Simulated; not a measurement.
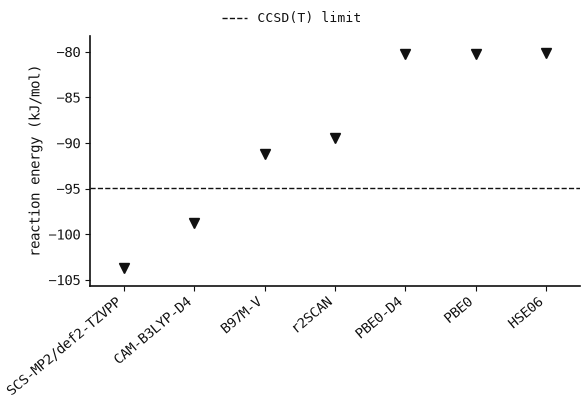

Electronic reaction energy of CH₉NOSi₂ (C[SiH](N)[SiH2]O) + SiNH₅O₂ (N[SiH](O)O) → Si₂NH₇O₃ (O[SiH2]N[SiH](O)O) + CH₇NSi (C[SiH2]N) (SMILES in brackets) at several levels (functionals in def2-TZVPP unless a basis is named), isolated molecules at PBE0-D4 triple-zeta geometries, minima by their frequencies, no zero-point or thermal terms. The line is frozen-core CCSD(T) at the basis limit (MP2 extrapolated from triple and quadruple zeta, plus CCSD(T) less MP2 in a smaller set). No dispersion term is added to r2SCAN, PBE0 and HSE06. The distance of SCS-MP2/def2-TZVPP to the limit includes basis error.

Question: Which level comes closest to the line (CCSD(T) limit), and which misses most?

Answer: Closest B97M-V (−91.2 kJ/mol), against −95.0 kJ/mol; farthest HSE06 (−80.2 kJ/mol).

Question: What do zero-point energy and temperature add?

Answer: Zero-point change −5.2 kJ/mol; at 298.15 K and 1 bar the CCSD(T) limit plus thermal terms gives an enthalpy of reaction of −100.7 and a free energy of −98.7 kJ/mol (harmonic PBE0-D4 modes, ideal gas).

Known limits of this run: one conformer of each flexible molecule.
